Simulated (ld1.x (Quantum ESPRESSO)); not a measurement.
# Pseudopotential generation for nickel: TM, PBEsol, part 2 of 2

Task: generate the file, and judge it by its errors in other configurations, its logarithmic derivatives, its ghosts and its cutoff.

ld1.x (Quantum ESPRESSO) 7.5; PBEsol, scalar-relativistic. Step numbers count through all parts.

## Step 3: Configuration tests

Contents of Ni.test.in:

```
 &input
   title='Ni', zed=28., rel=1, dft='PBESOL', iswitch=2,
   config='[Ar] 3d9 4s1 4p0'
 /
 &test
   file_pseudo='Ni.UPF', nconf=8,
   configts(1)='3s2 3p6 3d9 4s1 4p0',
   configts(2)='3s2 3p6 3d8 4s2 4p0',
   configts(3)='3s2 3p6 3d8 4s1 4p0',
   configts(4)='3s2 3p6 3d8 4s0 4p0',
   configts(5)='3s1 3p6 3d8 4s2 4p0',
   configts(6)='3s2 3p6 3d8 4s0 4p2',
   configts(7)='3s2 3p6 3d8.5 4s1.5 4p0',
   configts(8)='3s2 3p6 3d6 4s0 4p0'
 /
```

Started as:

```
$ ld1.x < Ni.test.in > Ni.test.out
```

Ni.test.out, the pseudopotential blocks:

```text
     ---------------------- Testing the pseudopotential ----------------------

     Ni
     scalar relativistic calculation

     atomic number is 28.00   valence charge is 18.00
     dft =PBESOL   lsd =0 sic =0 latt =0  beta=0.20 tr2=1.0E-14
     mesh =1195 r(mesh) =  98.77016 xmin = -7.00 dx = 0.01250

     n l     nl             e AE (Ry)        e PS (Ry)    De AE-PS (Ry)
     1 0     3S   1( 2.00)       -7.77052       -7.77053        0.00001
     2 1     3P   1( 6.00)       -4.87533       -4.87546        0.00013
     3 2     3D   1( 9.00)       -0.34286       -0.34287        0.00000
     2 0     4S   1( 1.00)       -0.33024       -0.34654        0.01629  !
     3 1     4P   1( 0.00)       -0.05116       -0.05145        0.00029

     eps = 2.4E-15  iter = 12

     Etot =   -3038.591457 Ry,   -1519.295729 Ha,  -41342.142892 eV
     Etotps =  -361.350789 Ry,    -180.675394 Ha,   -4916.427942 eV

     Ekin =     170.650620 Ry,      85.325310 Ha,    2321.819965 eV
     Encl =    -745.110428 Ry,    -372.555214 Ha,  -10137.743827 eV
     Ehrt =     293.591518 Ry,     146.795759 Ha,    3994.516095 eV
     Ecxc =     -64.181422 Ry,     -32.090711 Ha,    -873.232735 eV
     (Ecc =     -28.903614 Ry,     -14.451807 Ha,    -393.253698 eV)
     Epseu=     -16.301076 Ry,      -8.150538 Ha,    -221.787440 eV

     ---------------------- End of pseudopotential test ----------------------

     ---------------------- Testing the pseudopotential ----------------------

     Ni
     scalar relativistic calculation

     atomic number is 28.00   valence charge is 18.00
     dft =PBESOL   lsd =0 sic =0 latt =0  beta=0.20 tr2=1.0E-14
     mesh =1195 r(mesh) =  98.77016 xmin = -7.00 dx = 0.01250

     n l     nl             e AE (Ry)        e PS (Ry)    De AE-PS (Ry)
     1 0     3S   1( 2.00)       -8.14198       -8.12512       -0.01686  !
     2 1     3P   1( 6.00)       -5.23711       -5.22274       -0.01436  !
     3 2     3D   1( 8.00)       -0.65417       -0.63725       -0.01692  !
     2 0     4S   1( 2.00)       -0.41616       -0.42693        0.01077  !
     3 1     4P   1( 0.00)       -0.08762       -0.08082       -0.00680  !

     eps = 2.5E-15  iter = 18

     Etot =   -3038.473244 Ry,   -1519.236622 Ha,  -41340.534517 eV
     Etotps =  -361.253675 Ry,    -180.626837 Ha,   -4915.106641 eV
     dEtot_ae =       0.118213 Ry
     dEtot_ps =       0.097114 Ry,   Delta E=       0.021100 Ry

     Ekin =     167.562162 Ry,      83.781081 Ha,    2279.799351 eV
     Encl =    -738.018678 Ry,    -369.009339 Ha,  -10041.255650 eV
     Ehrt =     288.000482 Ry,     144.000241 Ha,    3918.446180 eV
     Ecxc =     -63.733254 Ry,     -31.866627 Ha,    -867.135100 eV
     (Ecc =     -28.903614 Ry,     -14.451807 Ha,    -393.253698 eV)
     Epseu=     -15.064387 Ry,      -7.532193 Ha,    -204.961423 eV

     ---------------------- End of pseudopotential test ----------------------

     ---------------------- Testing the pseudopotential ----------------------

     Ni
     scalar relativistic calculation

     atomic number is 28.00   valence charge is 18.00
     dft =PBESOL   lsd =0 sic =0 latt =0  beta=0.20 tr2=1.0E-14
     mesh =1195 r(mesh) =  98.77016 xmin = -7.00 dx = 0.01250

     n l     nl             e AE (Ry)        e PS (Ry)    De AE-PS (Ry)
     1 0     3S   1( 2.00)       -8.81180       -8.81939        0.00759  !
     2 1     3P   1( 6.00)       -5.90798       -5.91668        0.00870  !
     3 2     3D   1( 8.00)       -1.31961       -1.32519        0.00557  !
     2 0     4S   1( 1.00)       -0.96845       -1.00918        0.04073  !
     3 1     4P   1( 0.00)       -0.55314       -0.56890        0.01576  !

     eps = 7.2E-15  iter = 18

     Etot =   -3037.787020 Ry,   -1518.893510 Ha,  -41331.197968 eV
     Etotps =  -360.542563 Ry,    -180.271281 Ha,   -4905.431463 eV
     dEtot_ae =       0.804437 Ry
     dEtot_ps =       0.808226 Ry,   Delta E=      -0.003789 Ry

     Ekin =     168.089558 Ry,      84.044779 Ha,    2286.974940 eV
     Encl =    -725.719687 Ry,    -362.859844 Ha,   -9873.919359 eV
     Ehrt =     275.984977 Ry,     137.992489 Ha,    3754.966909 eV
     Ecxc =     -63.260633 Ry,     -31.630316 Ha,    -860.704754 eV
     (Ecc =     -28.903614 Ry,     -14.451807 Ha,    -393.253698 eV)
     Epseu=     -15.636778 Ry,      -7.818389 Ha,    -212.749199 eV

     ---------------------- End of pseudopotential test ----------------------

     ---------------------- Testing the pseudopotential ----------------------

     Ni
     scalar relativistic calculation

     atomic number is 28.00   valence charge is 18.00
     dft =PBESOL   lsd =0 sic =0 latt =0  beta=0.20 tr2=1.0E-14
     mesh =1195 r(mesh) =  98.77016 xmin = -7.00 dx = 0.01250

     n l     nl             e AE (Ry)        e PS (Ry)    De AE-PS (Ry)
     1 0     3S   1( 2.00)       -9.58546       -9.62298        0.03752  !
     2 1     3P   1( 6.00)       -6.68239       -6.71870        0.03632  !
     3 2     3D   1( 8.00)       -2.08291       -2.11543        0.03252  !
     2 0     4S   1( 0.00)       -1.57641       -1.65741        0.08100  !
     3 1     4P   1( 0.00)       -1.08772       -1.14109        0.05336  !

     eps = 2.5E-15  iter = 14

     Etot =   -3036.518386 Ry,   -1518.259193 Ha,  -41313.937317 eV
     Etotps =  -359.213460 Ry,    -179.606730 Ha,   -4887.348103 eV
     dEtot_ae =       2.073072 Ry
     dEtot_ps =       2.137329 Ry,   Delta E=      -0.064257 Ry

     Ekin =     168.691411 Ry,      84.345706 Ha,    2295.163574 eV
     Encl =    -711.482357 Ry,    -355.741179 Ha,   -9680.210617 eV
     Ehrt =     262.834954 Ry,     131.417477 Ha,    3576.051724 eV
     Ecxc =     -62.742667 Ry,     -31.371333 Ha,    -853.657471 eV
     (Ecc =     -28.903614 Ry,     -14.451807 Ha,    -393.253698 eV)
     Epseu=     -16.514801 Ry,      -8.257400 Ha,    -224.695313 eV

     ---------------------- End of pseudopotential test ----------------------

     ---------------------- Testing the pseudopotential ----------------------

     Ni
     scalar relativistic calculation

     atomic number is 28.00   valence charge is 18.00
     dft =PBESOL   lsd =0 sic =0 latt =0  beta=0.20 tr2=1.0E-14
     mesh =1195 r(mesh) =  98.77016 xmin = -7.00 dx = 0.01250

     n l     nl             e AE (Ry)        e PS (Ry)    De AE-PS (Ry)
     1 0     3S   1( 1.00)       -9.41915       -9.44749        0.02834  !
     2 1     3P   1( 6.00)       -6.49896       -6.51370        0.01474  !
     3 2     3D   1( 8.00)       -1.83955       -1.82076       -0.01879  !
     2 0     4S   1( 2.00)       -1.11168       -1.14717        0.03549  !
     3 1     4P   1( 0.00)       -0.64636       -0.64631       -0.00005

     eps = 9.6E-15  iter = 14

     Etot =   -3029.718043 Ry,   -1514.859021 Ha,  -41221.413939 eV
     Etotps =  -352.491364 Ry,    -176.245682 Ha,   -4795.889329 eV
     dEtot_ae =       8.873414 Ry
     dEtot_ps =       8.859425 Ry,   Delta E=       0.013990 Ry

     Ekin =     176.333405 Ry,      88.166703 Ha,    2399.138198 eV
     Encl =    -712.481730 Ry,    -356.240865 Ha,   -9693.807775 eV
     Ehrt =     267.037239 Ry,     133.518619 Ha,    3633.226720 eV
     Ecxc =     -62.252712 Ry,     -31.126356 Ha,    -846.991292 eV
     (Ecc =     -28.903614 Ry,     -14.451807 Ha,    -393.253698 eV)
     Epseu=     -21.127566 Ry,     -10.563783 Ha,    -287.455180 eV

     ---------------------- End of pseudopotential test ----------------------

     ---------------------- Testing the pseudopotential ----------------------

     Ni
     scalar relativistic calculation

     atomic number is 28.00   valence charge is 18.00
     dft =PBESOL   lsd =0 sic =0 latt =0  beta=0.20 tr2=1.0E-14
     mesh =1195 r(mesh) =  98.77016 xmin = -7.00 dx = 0.01250

     n l     nl             e AE (Ry)        e PS (Ry)    De AE-PS (Ry)
     1 0     3S   1( 2.00)       -8.41185       -8.42016        0.00831  !
     2 1     3P   1( 6.00)       -5.50764       -5.51577        0.00813  !
     3 2     3D   1( 8.00)       -0.91605       -0.91945        0.00340
     2 0     4S   1( 0.00)       -0.57760       -0.60298        0.02538  !
     3 1     4P   1( 2.00)       -0.20744       -0.20090       -0.00654  !

     eps = 4.7E-15  iter = 15

     Etot =   -3037.771887 Ry,   -1518.885944 Ha,  -41330.992073 eV
     Etotps =  -360.501437 Ry,    -180.250718 Ha,   -4904.871920 eV
     dEtot_ae =       0.819570 Ry
     dEtot_ps =       0.849352 Ry,   Delta E=      -0.029782 Ry

     Ekin =     169.028075 Ry,      84.514037 Ha,    2299.744113 eV
     Encl =    -732.939924 Ry,    -366.469962 Ha,   -9972.155685 eV
     Ehrt =     283.044103 Ry,     141.522052 Ha,    3851.011212 eV
     Ecxc =     -63.469534 Ry,     -31.734767 Ha,    -863.546999 eV
     (Ecc =     -28.903614 Ry,     -14.451807 Ha,    -393.253698 eV)
     Epseu=     -16.164157 Ry,      -8.082079 Ha,    -219.924562 eV

     ---------------------- End of pseudopotential test ----------------------

     ---------------------- Testing the pseudopotential ----------------------

     Ni
     scalar relativistic calculation

     atomic number is 28.00   valence charge is 18.00
     dft =PBESOL   lsd =0 sic =0 latt =0  beta=0.20 tr2=1.0E-14
     mesh =1195 r(mesh) =  98.77016 xmin = -7.00 dx = 0.01250

     n l     nl             e AE (Ry)        e PS (Ry)    De AE-PS (Ry)
     1 0     3S   1( 2.00)       -7.94228       -7.93478       -0.00750  !
     2 1     3P   1( 6.00)       -5.04274       -5.03646       -0.00629  !
     3 2     3D   1( 8.50)       -0.48586       -0.47857       -0.00729  !
     2 0     4S   1( 1.50)       -0.37127       -0.38458        0.01331  !
     3 1     4P   1( 0.00)       -0.06830       -0.06517       -0.00313

     eps = 4.6E-15  iter = 15

     Etot =   -3038.560536 Ry,   -1519.280268 Ha,  -41341.722182 eV
     Etotps =  -361.329017 Ry,    -180.664508 Ha,   -4916.131715 eV
     dEtot_ae =       0.030922 Ry
     dEtot_ps =       0.021772 Ry,   Delta E=       0.009149 Ry

     Ekin =     169.275049 Ry,      84.637524 Ha,    2303.104367 eV
     Encl =    -741.848494 Ry,    -370.924247 Ha,  -10093.362950 eV
     Ehrt =     290.979266 Ry,     145.489633 Ha,    3958.974602 eV
     Ecxc =     -63.974981 Ry,     -31.987490 Ha,    -870.423954 eV
     (Ecc =     -28.903614 Ry,     -14.451807 Ha,    -393.253698 eV)
     Epseu=     -15.759857 Ry,      -7.879929 Ha,    -214.423780 eV

     ---------------------- End of pseudopotential test ----------------------

     ---------------------- Testing the pseudopotential ----------------------

     Ni
     scalar relativistic calculation

     atomic number is 28.00   valence charge is 18.00
     dft =PBESOL   lsd =0 sic =0 latt =0  beta=0.20 tr2=1.0E-14
     mesh =1195 r(mesh) =  98.77016 xmin = -7.00 dx = 0.01250

     n l     nl             e AE (Ry)        e PS (Ry)    De AE-PS (Ry)
     1 0     3S   1( 2.00)      -12.69658      -12.73218        0.03560  !
     2 1     3P   1( 6.00)       -9.75639       -9.79040        0.03401  !
     3 2     3D   1( 6.00)       -5.02992       -5.02760       -0.00232
     2 0     4S   1( 0.00)       -3.40905       -3.55336        0.14431  !
     3 1     4P   1( 0.00)       -2.72761       -2.80417        0.07656  !

     eps = 2.6E-15  iter = 11

     Etot =   -3029.539189 Ry,   -1514.769595 Ha,  -41218.980514 eV
     Etotps =  -352.189664 Ry,    -176.094832 Ha,   -4791.784488 eV
     dEtot_ae =       9.052268 Ry
     dEtot_ps =       9.161125 Ry,   Delta E=      -0.108857 Ry

     Ekin =     156.625166 Ry,      78.312583 Ha,    2130.993940 eV
     Encl =    -652.481416 Ry,    -326.240708 Ha,   -8877.461920 eV
     Ehrt =     216.996398 Ry,     108.498199 Ha,    2952.386406 eV
     Ecxc =     -59.756217 Ry,     -29.878108 Ha,    -813.024747 eV
     (Ecc =     -28.903614 Ry,     -14.451807 Ha,    -393.253698 eV)
     Epseu=     -13.573595 Ry,      -6.786797 Ha,    -184.678167 eV

     ---------------------- End of pseudopotential test ----------------------
```

The tests as a table, with energies relative to 3s2 3p6 3d9 4s1 4p0.

```csv
valence configuration,charge,ΔE all-electron (eV),error AE − PS (meV)
3s2 3p6 3d8 4s2 4p0,0,1.608,+287
3s2 3p6 3d8 4s1 4p0,+1,10.945,-52
3s2 3p6 3d8 4s0 4p0,+2,28.206,-874
3s1 3p6 3d8 4s2 4p0,+1,120.729,+190
3s2 3p6 3d8 4s0 4p2,0,11.151,-405
3s2 3p6 3d8.5 4s1.5 4p0,0,0.421,+124
3s2 3p6 3d6 4s0 4p0,+4,123.162,-1481
```

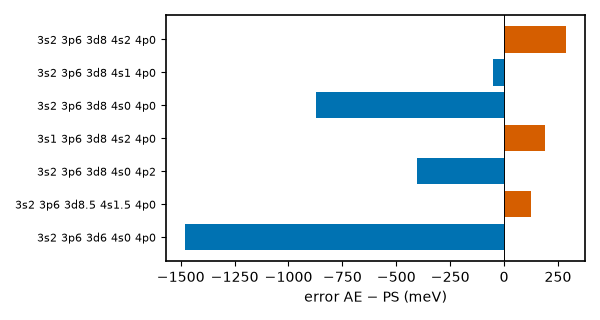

Error of the potential in each test configuration.

## Step 4: Does it scatter like the atom?

Taken from the files of the generation run. The phase is arctan(r·u′/u) with u = r·R, unwrapped, with energies in Ry. A pole is an energy at which the radial function vanishes at the test radius. The pseudo phase is shifted by a multiple of π to meet the all-electron one at the reference energy. Levels narrower than the energy grid can be missing from the poles. The last column is the largest difference on the grid between −1 and +1 Ry.

```tsv
channel	radius (bohr)	reference (Ry)	poles AE	poles PS	window around the reference with phases within 0.05 rad (Ry)	largest difference near zero (rad)
s	1.71	-7.77	-7.62	-7.62	below -0.3	0.170
p	1.71	-4.88	-4.62	-4.62	the whole range	0.004
d	1.71	-0.34	0.33	0.34	below 3.1	0.006
```

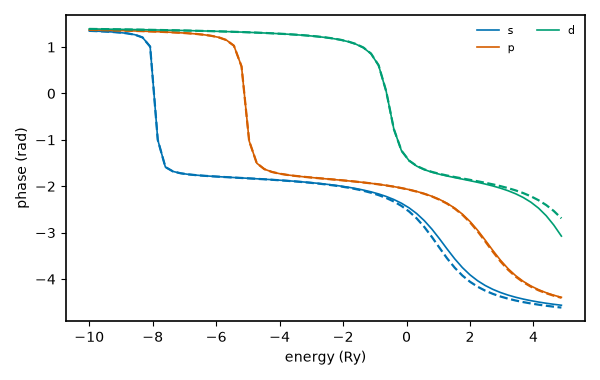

Phases by channel: all-electron solid, pseudo dashed.

## Step 5: Plane-wave convergence, by spherical Bessel functions

This step uses the generator's waves and projectors in a separate script. Basis: spherical Bessel functions vanishing at 20 bohr, q² up to the cutoff; potential fixed at the reference.

All-electron valence levels (Ry): 3s -7.7705, 4s -0.3302, 3d -0.3429, 3p -4.8753, 4p -0.0512. The lowest levels of each channel (Ry) by cutoff; the last column sums, over occupied levels, occupation times the distance from the level at 400 Ry. A positive value at high cutoff is not a bound level.

| cutoff (Ry) | s #1 | s #2 | d #1 | p #1 | p #2 | f #1 | Σ f·Δε (mRy) |
| --- | --- | --- | --- | --- | --- | --- | --- |
| 8 | -6.5568 | -0.2367 | 0.0629 | -1.2406 | 0.0050 | 0.1119 | 27998.3 |
| 18 | -7.6283 | -0.3337 | 0.0627 | -3.0352 | -0.0203 | 0.1119 | 14989.3 |
| 35 | -7.6697 | -0.3453 | 0.0622 | -4.5000 | -0.0432 | 0.1119 | 6101.3 |
| 55 | -7.7447 | -0.3460 | -0.0493 | -4.8313 | -0.0502 | 0.1119 | 2959.6 |
| 80 | -7.7656 | -0.3462 | -0.3061 | -4.8674 | -0.0512 | 0.1119 | 389.3 |
| 120 | -7.7680 | -0.3464 | -0.3425 | -4.8713 | -0.0513 | 0.1119 | 33.7 |
| 160 | -7.7703 | -0.3465 | -0.3426 | -4.8749 | -0.0513 | 0.1119 | 5.7 |
| 200 | -7.7704 | -0.3465 | -0.3428 | -4.8753 | -0.0513 | 0.1119 | 1.6 |
| 260 | -7.7705 | -0.3465 | -0.3429 | -4.8754 | -0.0513 | 0.1119 | 0.5 |
| 350 | -7.7705 | -0.3465 | -0.3429 | -4.8754 | -0.0513 | 0.1119 | 0.0 |
| 400 | -7.7705 | -0.3465 | -0.3429 | -4.8754 | -0.0513 | 0.1119 | 0.0 |

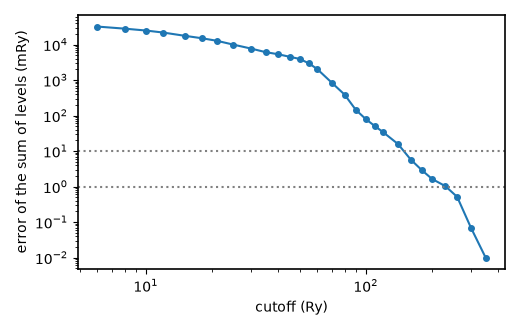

Occupation-weighted error of the valence levels against the cutoff; the dotted lines mark 10 and 1 mRy.

The sum stays within 10 mRy from 160 Ry and within 1 mRy from 260 Ry. The sum leaves out empty levels, which can need more. Ghost test: no level below the all-electron spectrum of its channel (s, d, p, f tested).

## Step 6: Summary of results

This closing draws on all 2 parts.

| quantity | value |
| --- | --- |
| cutoffs for 10 and 1 mRy, occupied levels | 160 Ry and 260 Ry |
| bound ghosts | none found |
| largest miss of a reference level | 222 meV (4s) |
| largest test error (AE − PS) | -1481 meV, for 3s2 3p6 3d6 4s0 4p0 |
| largest phase difference near zero energy, channels read | 0.170 rad |

In words: Already in the reference configuration the 4s level is off by 222 meV; it has no partial wave or projector of its own. By total energies transferability is poor: the largest error is 1481 meV on 123.2 eV, for 3s2 3p6 3d6 4s0 4p0. That test lies far up in energy; among those under 40 eV, nearer to bonding, the largest error is 874 meV. The potential is very hard: the looser tolerance needs 160 Ry. It is free of bound ghosts as far as tested. Of the channels read, s scatters worst near zero energy, by up to 0.17 rad. All of this concerns the isolated atom, not yet a solid.

Timing: the run behind this took 2.6 s of wall time on one thread of Intel Xeon Platinum 8488C. The machine was shared with other jobs.
